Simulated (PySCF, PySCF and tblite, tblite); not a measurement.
# C4H5N: telling isomers apart by computed NMR

Aim: see whether computed shieldings tell isomers of C4H5N apart.

Programs: PySCF 2.14.0 with density-fitted response routines of our own, and tblite 0.8.0. All values are computed, except where a source is named. Atoms count from 0 throughout.

## (1) The starting structure

10 atoms, charge 0, multiplicity 1; geometry from: MMFF94s geometry. This is the first candidate.

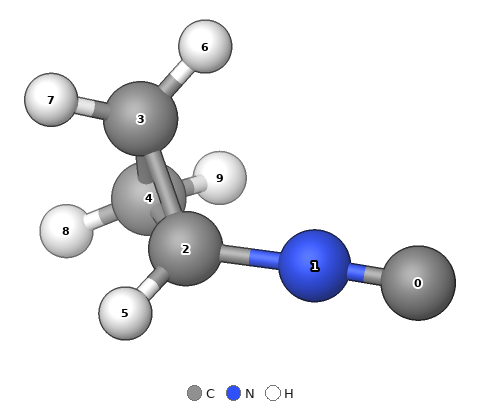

The starting geometry (carbon grey, nitrogen blue, hydrogen white), atoms numbered.

## (2) GFN2-xTB relaxation, isomer A, conformer 1

Job settings and geometry (Å):

```
{"job": {"xc": "GFN2-xTB", "basis": "xTB", "kind": "relax"}, "charge": 0, "multiplicity": 1}
C      2.837300     0.120700    -0.239900
N      1.711600     0.055600     0.109800
C      0.333900    -0.044400     0.583700
C     -0.721900     0.750500    -0.174800
C     -0.668100    -0.753700    -0.293200
H      0.202200    -0.142100     1.650600
H     -0.403600     1.344600    -1.016600
H     -1.527300     1.179700     0.410200
H     -1.437500    -1.339400     0.181400
H     -0.317700    -1.167000    -1.233800
```

Run with:

```bash
> OMP_NUM_THREADS=1 python ens_run.py task.json out
```

One launch serves the whole session.

The program printed:

```text
step      E/eV     max force
  0    -378.94183    2.065
  1    -379.03004    2.108
  2    -379.03044    2.846
  3    -379.08933    0.568
  4    -379.09871    0.371
  5    -379.10574    0.250
  6    -379.10752    0.176
  7    -379.10921    0.065
  8    -379.10940    0.035
  9    -379.10940    0.035
 10    -379.10945    0.052
 11    -379.10970    0.070
 12    -379.10982    0.043
 13    -379.10987    0.022
 14    -379.10993    0.033
 15    -379.10997    0.031
 16    -379.11000    0.018
 17    -379.11002    0.014
 18    -379.11004    0.014
 19    -379.11005    0.014
 20    -379.11007    0.014
 21    -379.11009    0.015
 22    -379.11011    0.010
 23    -379.11012    0.007
 24    -379.11012    0.007
 25    -379.11012    0.008
 26    -379.11013    0.007
 27    -379.11013    0.005
 28    -379.11013    0.004
```

Gain 0.168 eV; displacement 0.04 Å root mean square.

## (3) Shieldings, isomer A, conformer 1: PBE0/pcSseg-1 in chloroform

Job settings and geometry (Å):

```
{"job": {"xc": "PBE0", "basis": "pcSseg-1", "solvent": "chloroform", "kind": "nmr", "pop": true}, "charge": 0, "multiplicity": 1}
C      2.749051     0.117911    -0.230326
N      1.647855     0.045941     0.141316
C      0.340328    -0.037939     0.566165
C     -0.712581     0.741937    -0.173345
C     -0.659995    -0.747474    -0.305532
H      0.259550    -0.136420     1.643072
H     -0.390765     1.336623    -1.014858
H     -1.505794     1.188477     0.406032
H     -1.416318    -1.343465     0.181414
H     -0.302449    -1.160937    -1.236465
```

The program printed:

```text
coarse grid: 8512 points
cycle   1  E = -209.7829257101  dE =  7.617e-01  |g| = 2.731e-01  |ddm| = 2.822e+00
cycle   2  E = -209.7834661969  dE = -5.405e-04  |g| = 2.758e-01  |ddm| = 4.656e-01
cycle   3  E = -209.8005611234  dE = -1.709e-02  |g| = 6.847e-02  |ddm| = 2.217e-01
cycle   4  E = -209.8012408503  dE = -6.797e-04  |g| = 3.802e-02  |ddm| = 5.807e-02
cycle   5  E = -209.8015350548  dE = -2.942e-04  |g| = 6.484e-03  |ddm| = 2.542e-02
cycle   6  E = -209.8015454806  dE = -1.043e-05  |g| = 1.055e-03  |ddm| = 6.874e-03
cycle   7  E = -209.8015457712  dE = -2.906e-07  |g| = 2.643e-04  |ddm| = 1.296e-03
final grid: 82688 points
cycle   8  E = -209.8307781752  dE = -2.758e-05  |g| = 5.459e-03  |ddm| = 2.302e-02
cycle   9  E = -209.8307768178  dE =  1.357e-06  |g| = 6.080e-03  |ddm| = 9.192e-03
cycle  10  E = -209.8307855918  dE = -8.774e-06  |g| = 1.239e-03  |ddm| = 4.788e-03
cycle  11  E = -209.8307859287  dE = -3.369e-07  |g| = 3.730e-04  |ddm| = 1.078e-03
cycle  12  E = -209.8307859559  dE = -2.712e-08  |g| = 7.310e-05  |ddm| = 2.543e-04
cycle  13  E = -209.8307859572  dE = -1.293e-09  |g| = 8.199e-06  |ddm| = 6.786e-05
cycle  14  E = -209.8307859572  dE = -1.290e-11  |g| = 9.389e-07  |ddm| = 8.436e-06
converged SCF energy = -209.8307859572

GIAO shielding tensors (ppm)
atom      isotropic    diamagn.    paramagn.     s11        s22        s33       span
  0 C       15.059     261.069    -246.010   -112.078   -106.605    263.859    375.937
  1 N       60.092     332.342    -272.249    -91.525    -86.004    357.805    449.329
  2 C      166.793     249.660     -82.868    132.155    144.377    223.845     91.690
  3 C      174.297     250.131     -75.834    140.972    174.245    207.673     66.701
  4 C      174.295     250.130     -75.836    140.961    174.235    207.688     66.728
  5 H       28.884      28.819       0.065     21.975     27.271     37.405     15.429
  6 H       30.581      30.057       0.523     25.607     27.628     38.506     12.899
  7 H       30.633      29.671       0.962     25.243     26.171     40.487     15.244
  8 H       30.633      29.670       0.962     25.242     26.171     40.486     15.244
  9 H       30.581      30.057       0.523     25.607     27.628     38.506     12.899
```

Wall time 16 s (1 thread of Arm Neoverse N1, shared host).

Key values: HOMO -8.33 eV, LUMO 0.54 eV; dipole 4.70 D.

Orbitals, density, ELF and potential are computed afterwards from the orbital file.

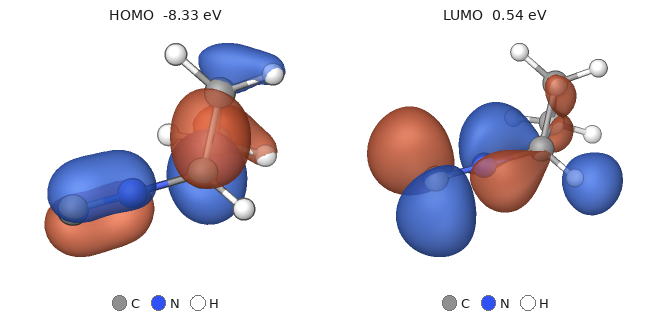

PBE0/pcSseg-1 orbitals near the gap, drawn at the value that encloses 70 % of each; the two colours are the two signs.

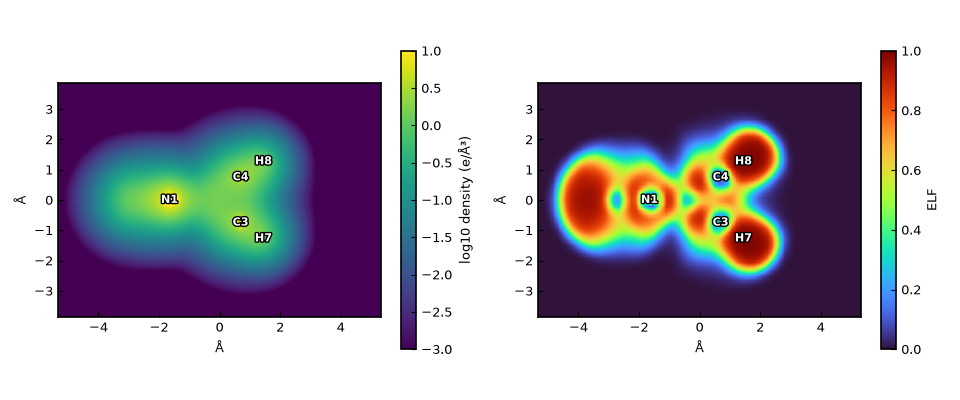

Density (left) and ELF (right) in a plane through or near 5 of the atoms.

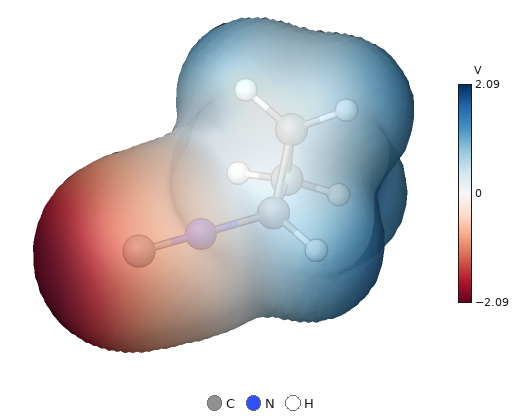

The potential that a unit positive charge feels on the 0.002 e/bohr³ surface, from -2.09 V near C0 to 1.52 V near H5.

## (4) Single-point energy, isomer A, conformer 1: PBE0/def2-TZVP in chloroform

Changed since step 3:

```diff
@@ -1,2 +1,2 @@
-{"job": {"xc": "PBE0", "basis": "pcSseg-1", "solvent": "chloroform", "kind": "nmr", "pop": true}, "charge": 0, "multiplicity": 1}
+{"job": {"xc": "PBE0", "basis": "def2-TZVP", "solvent": "chloroform", "kind": "sp"}, "charge": 0, "multiplicity": 1}
 C      2.749051     0.117911    -0.230326
```

The program printed:

```text
coarse grid: 8512 points
cycle   1  E = -209.9222461418  dE =  7.530e-01  |g| = 2.950e-01  |ddm| = 2.375e+00
cycle   2  E = -209.9226644630  dE = -4.183e-04  |g| = 2.924e-01  |ddm| = 4.494e-01
cycle   3  E = -209.9418156904  dE = -1.915e-02  |g| = 7.051e-02  |ddm| = 2.053e-01
cycle   4  E = -209.9424550283  dE = -6.393e-04  |g| = 4.394e-02  |ddm| = 5.502e-02
cycle   5  E = -209.9428390413  dE = -3.840e-04  |g| = 8.195e-03  |ddm| = 2.486e-02
cycle   6  E = -209.9428552506  dE = -1.621e-05  |g| = 1.230e-03  |ddm| = 7.672e-03
cycle   7  E = -209.9428556442  dE = -3.935e-07  |g| = 3.113e-04  |ddm| = 1.549e-03
final grid: 82688 points
cycle   8  E = -209.9312988128  dE = -4.814e-05  |g| = 5.728e-03  |ddm| = 5.501e-02
cycle   9  E = -209.9312979933  dE =  8.195e-07  |g| = 5.987e-03  |ddm| = 8.541e-03
cycle  10  E = -209.9313064438  dE = -8.450e-06  |g| = 1.125e-03  |ddm| = 4.297e-03
cycle  11  E = -209.9313067029  dE = -2.591e-07  |g| = 4.914e-04  |ddm| = 1.044e-03
cycle  12  E = -209.9313067498  dE = -4.689e-08  |g| = 1.151e-04  |ddm| = 2.753e-04
cycle  13  E = -209.9313067528  dE = -2.994e-09  |g| = 1.270e-05  |ddm| = 9.253e-05
cycle  14  E = -209.9313067528  dE = -3.325e-11  |g| = 1.648e-06  |ddm| = 1.647e-05
converged SCF energy = -209.9313067528
```

It took 11 s on 1 thread of Arm Neoverse N1, shared host.

This run: HOMO -8.31 eV, LUMO 0.43 eV; dipole 4.89 D.

## (5) Boltzmann average, isomer A: properties at PBE0/pcSseg-1 in chloroform

Job settings and geometry (Å):

```
{"job": {"study": "conf", "smiles": "[C-]#[N+]C1CC1", "search": {"seed": 9189, "n_embed": 45, "ff_keep": 10, "window": 2.5, "nmax": 6, "temps": [250, 298.15, 350], "t_ref": 298.15, "order": 0.001}, "level": {"nmr": {"xc": "PBE0", "basis": "pcSseg-1", "solvent": "chloroform"}, "sp": {"xc": "PBE0", "basis": "def2-TZVP", "solvent": "chloroform"}}, "kind": "conf"}, "charge": 0, "multiplicity": 1}
C      2.749051     0.117911    -0.230326
N      1.647855     0.045941     0.141316
C      0.340328    -0.037939     0.566165
C     -0.712581     0.741937    -0.173345
C     -0.659995    -0.747474    -0.305532
H      0.259550    -0.136420     1.643072
H     -0.390765     1.336623    -1.014858
H     -1.505794     1.188477     0.406032
H     -1.416318    -1.343465     0.181414
H     -0.302449    -1.160937    -1.236465
```

The program printed:

```text
conformer  sym    E(xTB)   E(DFT)   G(298.15 K)  weight  dipole/D
    1     Cs      0.000    0.000    0.000   1.0000    4.886

mean shielding (ppm) by class
class atoms           250 K   298.15 K      350 K
  0 C  0             15.059     15.059     15.059
  1 N  1             60.092     60.092     60.092
  2 C  2            166.793    166.793    166.793
  3 C  3,4          174.296    174.296    174.296
  4 H  5             28.884     28.884     28.884
  5 H  6,9           30.581     30.581     30.581
  6 H  7,8           30.633     30.633     30.633
```

The search (ETKDG and KDG, MMFF94s, GFN2-xTB) embedded 45 structures, kept 1 distinct ones after the force field and 1 after xTB; 1 was carried on (window 2.5 kcal/mol at the search's own energies). Energies: PBE0/def2-TZVP in chloroform with D3(BJ).

Conformer by conformer (298 K):

```tsv
no.	group	mirror pair	ΔE xTB	ΔE DFT	ΔG	weight (%)	μ (D)	A, B, C (GHz)
1	Cs	no	0.00	0.00	0.00	100.0	4.89	16.04, 3.78, 3.56
```

Energies in kcal/mol. ΔG holds xTB vibrations and rotation, symmetry numbers and mirror pairs.

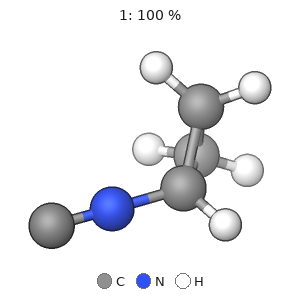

The one conformer.

Shifts against references run at the same level (1H TMS 31.70, 13C TMS 187.6, 15N NH3 269.8 ppm of shielding), by class of atoms, at 298 K:

```tsv
atoms	environment	average
C0	isocyanide carbon	172.5
C2	three-membered-ring carbon	20.8
C3, C4	three-membered-ring carbon	13.3
H5	hydrogen on a three-membered-ring carbon	2.81
H6, H9	hydrogen on a three-membered-ring carbon	1.12
H7, H8	hydrogen on a three-membered-ring carbon	1.07
N1	isocyanide nitrogen	209.8
```

Effective distances for nuclear Overhauser effects, ⟨r⁻⁶⟩^(−1/6) over all pairs of two classes (Å): H6···H7 2.02; H5···H7 2.53; H5···H6 3.11.

## (6) GFN2-xTB relaxation, isomer B, conformer 1

Job settings and geometry (Å):

```
{"job": {"xc": "GFN2-xTB", "basis": "xTB", "kind": "relax"}, "charge": 0, "multiplicity": 1}
C     -1.261900     0.378700    -0.008800
C     -0.276800    -0.729000    -0.010900
C      1.074900    -0.623000     0.007500
C      1.767300     0.624400    -0.004400
N      2.348600     1.618600     0.011700
H     -0.814300     1.372300    -0.010900
H     -1.910800     0.310800     0.872300
H     -1.897900     0.308300    -0.892600
H     -0.692700    -1.739100     0.000500
H      1.672500    -1.517300     0.013200
```

The program printed:

```text
step      E/eV     max force
  0    -379.94195    1.301
  1    -379.95967    0.822
  2    -379.96874    0.663
  3    -379.97000    0.872
  4    -379.97770    0.259
  5    -379.97953    0.133
  6    -379.98069    0.122
  7    -379.98166    0.103
  8    -379.98263    0.081
  9    -379.98342    0.075
 10    -379.98411    0.065
 11    -379.98465    0.068
 12    -379.98504    0.060
 13    -379.98533    0.053
 14    -379.98561    0.053
 15    -379.98596    0.066
 16    -379.98636    0.066
 17    -379.98669    0.045
 18    -379.98693    0.039
 19    -379.98693    0.039
 20    -379.98704    0.035
 21    -379.98726    0.164
 22    -379.98731    0.167
 23    -379.98746    0.041
 24    -379.98752    0.029
 25    -379.98768    0.078
 26    -379.98776    0.059
 27    -379.98782    0.021
 28    -379.98788    0.037
 29    -379.98793    0.042
 30    -379.98797    0.031
 31    -379.98801    0.017
 32    -379.98804    0.027
 33    -379.98808    0.033
 34    -379.98811    0.024
 35    -379.98814    0.023
 36    -379.98818    0.025
 37    -379.98821    0.033
 38    -379.98824    0.026
 39    -379.98825    0.009
 40    -379.98826    0.008
 41    -379.98826    0.009
 42    -379.98827    0.006
 43    -379.98827    0.002
```

Gain 0.046 eV; displacement 0.05 Å root mean square.

## (7) Shieldings, isomer B, conformer 1: PBE0/pcSseg-1 in chloroform

Job settings and geometry (Å):

```
{"job": {"xc": "PBE0", "basis": "pcSseg-1", "solvent": "chloroform", "kind": "nmr", "pop": false}, "charge": 0, "multiplicity": 1}
C     -1.236857     0.384705    -0.009393
C     -0.279097    -0.751490    -0.002100
C      1.048865    -0.628429     0.004529
C      1.707650     0.616236     0.005023
N      2.260260     1.621766     0.005718
H     -0.717226     1.339784    -0.009183
H     -1.884956     0.329521     0.865559
H     -1.876254     0.325112    -0.890396
H     -0.716043    -1.741836    -0.002091
H      1.702541    -1.490716     0.009806
```

The program printed:

```text
coarse grid: 8512 points
cycle   1  E = -209.8105249355  dE =  5.896e-01  |g| = 3.914e-01  |ddm| = 2.882e+00
cycle   2  E = -209.7428296820  dE =  6.770e-02  |g| = 6.928e-01  |ddm| = 9.201e-01
cycle   3  E = -209.8451898193  dE = -1.024e-01  |g| = 1.117e-01  |ddm| = 5.718e-01
cycle   4  E = -209.8480759434  dE = -2.886e-03  |g| = 2.466e-02  |ddm| = 8.819e-02
cycle   5  E = -209.8482141232  dE = -1.382e-04  |g| = 4.933e-03  |ddm| = 2.133e-02
cycle   6  E = -209.8482197584  dE = -5.635e-06  |g| = 9.860e-04  |ddm| = 4.659e-03
final grid: 82688 points
cycle   7  E = -209.8774317837  dE = -2.087e-05  |g| = 5.789e-03  |ddm| = 2.134e-02
cycle   8  E = -209.8774308677  dE =  9.160e-07  |g| = 6.109e-03  |ddm| = 9.049e-03
cycle   9  E = -209.8774402291  dE = -9.361e-06  |g| = 9.798e-04  |ddm| = 4.634e-03
cycle  10  E = -209.8774404750  dE = -2.459e-07  |g| = 1.522e-04  |ddm| = 8.446e-04
cycle  11  E = -209.8774404799  dE = -4.923e-09  |g| = 5.651e-05  |ddm| = 1.323e-04
cycle  12  E = -209.8774404804  dE = -4.674e-10  |g| = 3.281e-05  |ddm| = 6.257e-05
cycle  13  E = -209.8774404806  dE = -2.192e-10  |g| = 7.965e-06  |ddm| = 2.440e-05
converged SCF energy = -209.8774404806

GIAO shielding tensors (ppm)
atom      isotropic    diamagn.    paramagn.     s11        s22        s33       span
  0 C      164.318     249.284     -84.967    144.993    165.943    182.017     37.024
  1 C       19.081     255.492    -236.411   -117.270      5.777    168.735    286.005
  2 C       83.488     255.169    -171.682    -16.695    112.704    154.454    171.149
  3 C       62.967     260.178    -197.211    -52.032    -50.399    291.332    343.363
  4 N      -39.688     342.370    -382.058   -192.419   -151.279    224.634    417.053
  5 H       29.037      31.466      -2.429     24.990     29.668     32.452      7.462
  6 H       29.491      28.777       0.714     26.050     26.739     35.685      9.635
  7 H       29.492      28.773       0.719     26.050     26.742     35.686      9.636
  8 H       24.430      30.526      -6.096     22.276     23.525     27.488      5.212
  9 H       26.137      28.565      -2.427     22.864     26.547     29.000      6.136
```

It took 9.7 s on 1 thread of Arm Neoverse N1, shared host.

In short: HOMO -7.91 eV, LUMO -1.23 eV; dipole 5.24 D.

## (8) Single-point energy, isomer B, conformer 1: PBE0/def2-TZVP in chloroform

Changed since step 7:

```diff
@@ -1,2 +1,2 @@
-{"job": {"xc": "PBE0", "basis": "pcSseg-1", "solvent": "chloroform", "kind": "nmr", "pop": false}, "charge": 0, "multiplicity": 1}
+{"job": {"xc": "PBE0", "basis": "def2-TZVP", "solvent": "chloroform", "kind": "sp"}, "charge": 0, "multiplicity": 1}
 C     -1.236857     0.384705    -0.009393
```

The program printed:

```text
coarse grid: 8512 points
cycle   1  E = -209.9495969396  dE =  5.807e-01  |g| = 4.117e-01  |ddm| = 2.459e+00
cycle   2  E = -209.8818725389  dE =  6.772e-02  |g| = 7.038e-01  |ddm| = 1.170e+00
cycle   3  E = -209.9859184725  dE = -1.040e-01  |g| = 1.302e-01  |ddm| = 7.885e-01
cycle   4  E = -209.9896923945  dE = -3.774e-03  |g| = 3.041e-02  |ddm| = 9.070e-02
cycle   5  E = -209.9899045286  dE = -2.121e-04  |g| = 5.335e-03  |ddm| = 2.451e-02
cycle   6  E = -209.9899107372  dE = -6.209e-06  |g| = 1.384e-03  |ddm| = 6.067e-03
final grid: 82688 points
cycle   7  E = -209.9784326853  dE = -4.153e-05  |g| = 6.399e-03  |ddm| = 7.030e-02
cycle   8  E = -209.9784296776  dE =  3.008e-06  |g| = 7.130e-03  |ddm| = 9.433e-03
cycle   9  E = -209.9784420680  dE = -1.239e-05  |g| = 1.336e-03  |ddm| = 4.705e-03
cycle  10  E = -209.9784424999  dE = -4.319e-07  |g| = 2.854e-04  |ddm| = 9.797e-04
cycle  11  E = -209.9784425132  dE = -1.335e-08  |g| = 1.652e-04  |ddm| = 3.011e-04
cycle  12  E = -209.9784425185  dE = -5.330e-09  |g| = 4.535e-05  |ddm| = 1.660e-04
cycle  13  E = -209.9784425190  dE = -4.409e-10  |g| = 7.013e-06  |ddm| = 3.249e-05
converged SCF energy = -209.9784425190
```

Run time: 11 s. Hardware: 1 thread of Arm Neoverse N1, shared host.

This run: HOMO -7.88 eV, LUMO -1.24 eV; dipole 5.34 D.

## (9) The ensemble, isomer B: properties at PBE0/pcSseg-1 in chloroform

Job settings and geometry (Å):

```
{"job": {"study": "conf", "smiles": "C/C=C\\C#N", "search": {"seed": 9189, "n_embed": 45, "ff_keep": 10, "window": 2.5, "nmax": 6, "temps": [250, 298.15, 350], "t_ref": 298.15, "order": 0.001}, "level": {"nmr": {"xc": "PBE0", "basis": "pcSseg-1", "solvent": "chloroform"}, "sp": {"xc": "PBE0", "basis": "def2-TZVP", "solvent": "chloroform"}}, "kind": "conf"}, "charge": 0, "multiplicity": 1}
C     -1.236857     0.384705    -0.009393
C     -0.279097    -0.751490    -0.002100
C      1.048865    -0.628429     0.004529
C      1.707650     0.616236     0.005023
N      2.260260     1.621766     0.005718
H     -0.717226     1.339784    -0.009183
H     -1.884956     0.329521     0.865559
H     -1.876254     0.325112    -0.890396
H     -0.716043    -1.741836    -0.002091
H      1.702541    -1.490716     0.009806
```

The program printed:

```text
conformer  sym    E(xTB)   E(DFT)   G(298.15 K)  weight  dipole/D
    1     Cs      0.000    0.000    0.000   1.0000    5.339

mean shielding (ppm) by class
class atoms           250 K   298.15 K      350 K
  0 C  0            164.318    164.318    164.318
  1 C  1             19.081     19.081     19.081
  2 C  2             83.488     83.488     83.488
  3 C  3             62.967     62.967     62.967
  4 N  4            -39.688    -39.688    -39.688
  5 H  5,6,7          29.34      29.34      29.34
  6 H  8              24.43      24.43      24.43
  7 H  9             26.137     26.137     26.137
```

The search (ETKDG and KDG, MMFF94s, GFN2-xTB) embedded 45 structures, kept 1 distinct ones after the force field and 1 after xTB; 1 was carried on (window 2.5 kcal/mol at the search's own energies). Energies: PBE0/def2-TZVP in chloroform with D3(BJ).

Conformer by conformer (298 K):

```tsv
no.	group	mirror pair	ΔE xTB	ΔE DFT	ΔG	weight (%)	μ (D)	A, B, C (GHz)
1	Cs	no	0.00	0.00	0.00	100.0	5.34	12.22, 3.56, 2.80
```

Energies in kcal/mol. ΔG holds xTB vibrations and rotation, symmetry numbers and mirror pairs.

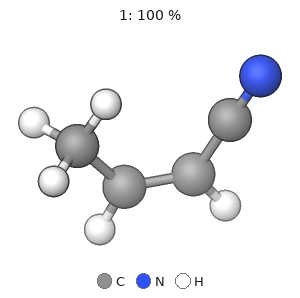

The one conformer.

Shifts against references run at the same level (1H TMS 31.70, 13C TMS 187.6, 15N NH3 269.8 ppm of shielding), by class of atoms, at 298 K:

```tsv
atoms	environment	average
C1	alkene CH	168.5
C3	nitrile carbon	124.6
C2	alkene CH	104.1
C0	allylic methyl carbon	23.3
H8	hydrogen on an alkene CH	7.27
H9	hydrogen on an alkene CH	5.56
H5, H6, H7	hydrogen on an allylic methyl carbon	2.36
N4	nitrile nitrogen	309.5
```

Effective distances for nuclear Overhauser effects, ⟨r⁻⁶⟩^(−1/6) over all pairs of two classes (Å): H8···H9 2.43; H5···H8 2.64; H5···H9 3.95.

## (10) GFN2-xTB relaxation, isomer C, conformer 1

Job settings and geometry (Å):

```
{"job": {"xc": "GFN2-xTB", "basis": "xTB", "kind": "relax"}, "charge": 0, "multiplicity": 1}
N      2.757200    -0.495300     0.427500
C      1.672400    -0.364700    -0.008100
C      0.359700    -0.220200    -0.523300
C     -0.836100    -0.507300     0.349300
C     -0.523600     0.902800    -0.010500
H      0.244700    -0.473000    -1.579200
H     -0.659500    -0.814500     1.381200
H     -1.694900    -0.978400    -0.092600
H     -1.170900     1.396200    -0.726500
H     -0.140100     1.559100     0.759800
```

The program printed:

```text
step      E/eV     max force
  0    -379.99493    3.646
  1    -379.65374   12.785
  2    -380.05527    1.042
  3    -380.06083    0.389
  4    -380.06464    0.419
  5    -380.06674    0.389
  6    -380.06849    0.161
  7    -380.06907    0.067
  8    -380.06945    0.110
  9    -380.06964    0.070
 10    -380.06979    0.031
 11    -380.06979    0.031
 12    -380.06985    0.031
 13    -380.06986    0.172
 14    -380.07002    0.033
 15    -380.07006    0.030
 16    -380.07023    0.043
 17    -380.07033    0.036
 18    -380.07040    0.034
 19    -380.07049    0.040
 20    -380.07060    0.035
 21    -380.07067    0.016
 22    -380.07070    0.013
 23    -380.07071    0.012
 24    -380.07072    0.011
 25    -380.07073    0.008
 26    -380.07073    0.007
 27    -380.07074    0.005
 28    -380.07074    0.003
```

Relaxing gained 0.076 eV and moved the atoms by 0.03 Å on average (rms).

(Part 1 of 3 ends here.)
